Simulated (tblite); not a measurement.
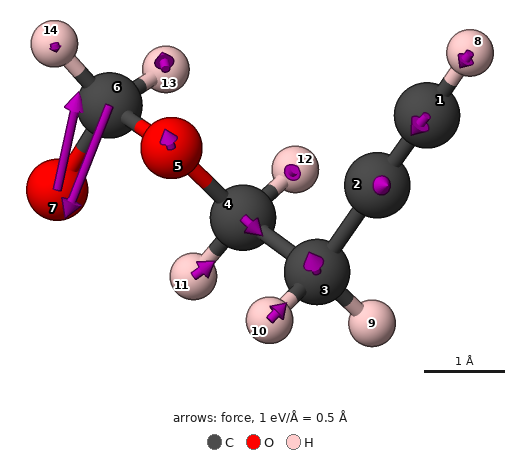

Starting geometry of C5H7O2 (multiplicity 2) with the computed forces as purple arrows. The picture is a ball-and-stick view, seen at a tilt.

These are results of GFN2-xTB geometry optimisation, gas phase in tblite, not measurements. 

What follows when this structure is relaxed?

It isn't relaxed: the largest force vector, on C6, is 3.12 eV/Å. The final displacements have little in common with the starting forces (cosine between the two patterns 0.15). The energy falls by 19.7 kcal/mol in 208 geometry steps. The atom that moves furthest after the best rigid fit is O7 (2.35 Å). Largest moves by element: O 2.35 Å, H 1.98 Å, C 0.90 Å. Among the contacts that change: C6–O7 1.388 → 1.273 Å, C6–H13 1.099 → 1.143 Å, C4–H11 1.126 → 1.093 Å, C2–C3 1.474 → 1.444 Å. Among the angles between lasting bonds that change: O5–C6–O7 107.3° → 119.5°, C4–O5–C6 105.3° → 115.0°, O5–C6–H14 111.0° → 103.5°. Among other motions, groups turn about C4–O5 by about 90°, O5–C6 by about 30°. The run took 0.88 s on 1 thread of Arm Neoverse V2 (shared host).
